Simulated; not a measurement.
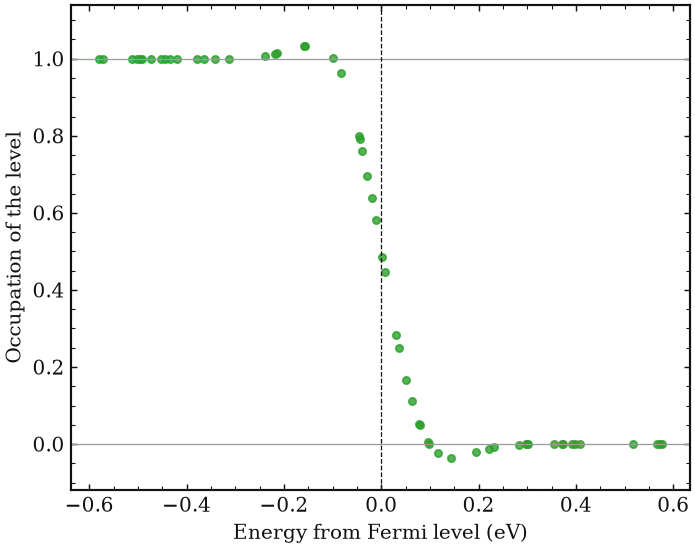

Occupations of the one-electron levels of the k mesh against their energy, from a run on CoP2H4Cl2, space group C2/m (No. 12), 9 atoms in the cell, with the program.

> Name the smearing function and its width.

Methfessel-Paxton smearing with a width of 0.12 eV. The occupations overshoot on both sides, up to 1.034 below the Fermi level and down to −0.035 above it; for the first-order scheme these extremes (±0.035) lie 1.22 widths, here 0.14 eV, from the Fermi level.

Timing: the run behind this (9 atoms in its input) needed 3 s of wall time on one thread of Intel Xeon Platinum 8259CL (Skylake/Cascade Lake), with a peak memory of 0.38 GiB. The host was shared, and the program was a development build.
